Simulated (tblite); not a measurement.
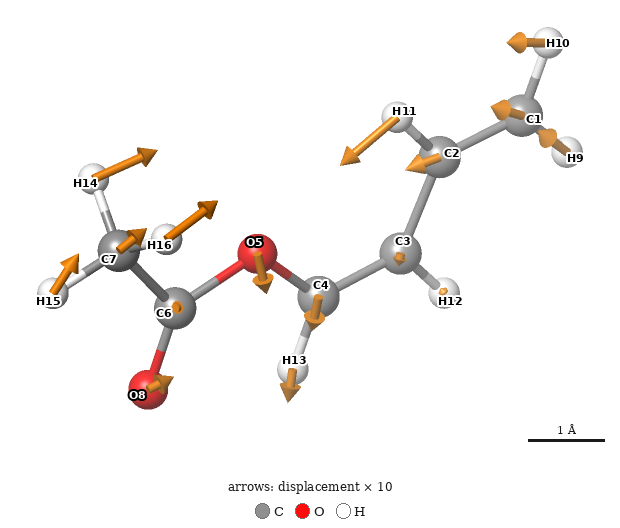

This is a relaxation of C6H8O2. The starting structure is drawn; orange arrows show the displacements, 10 times their true length. The two geometries are superimposed by the best rigid fit.

The picture is a ball-and-stick view, seen from a free direction.

The calculation used GFN2-xTB geometry optimisation, gas phase in tblite. 

**Atoms of which element are displaced furthest, and by how much?**

Hydrogen: up to 0.10 Å, against 0.06 Å for oxygen.

**What happened in the run?**

H11 moves most after the best rigid fit: 0.10 Å. Largest moves by element: H 0.10 Å, O 0.06 Å, C 0.06 Å. Some distances before and after: O5–C6 1.369 → 1.349 Å, C6–O8 1.220 → 1.200 Å, C3–H12 1.098 → 1.080 Å, C4–O5 1.388 → 1.374 Å. Among the angles between lasting bonds that change: O5–C6–O8 127.4° → 124.0°, C7–C6–O8 123.5° → 126.0°, H14–C7–H16 110.6° → 108.2°. Over 43 geometry steps the energy falls by 8.55 kJ/mol. The run took 0.36 s on 1 thread of Arm Neoverse N1, with other jobs on the host.
